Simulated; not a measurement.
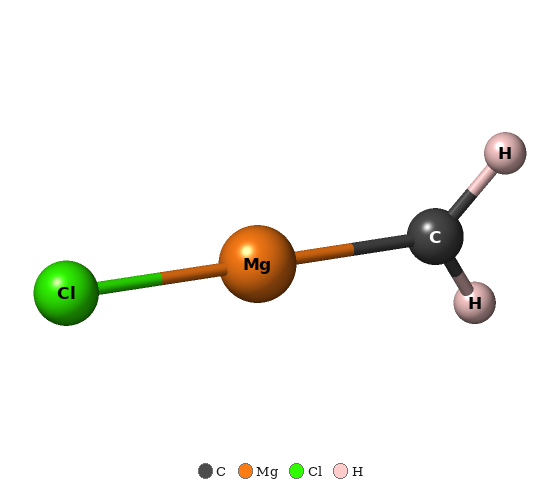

Ball-and-stick drawing of a structure.

State: neutral, doublet. The geometry was computed by an optimisation with PBE0-D4/def2-TZVP. No frequency run is at hand to confirm it as a minimum.

Identify the structure.

Formula CH2ClMg. Its SMILES string is `[CH2][Mg][Cl]`. It is an open-shell species. All atoms lie on one plane. Coordination: 1 C trigonal planar; 1 Mg linear.

Time and hardware: the PBE0-D4/def2-TZVP relaxation behind this (5 atoms in its input) needed 8 s on 2 threads of AMD EPYC 9R45. The host was shared, so the time is rough. The program was a development build.
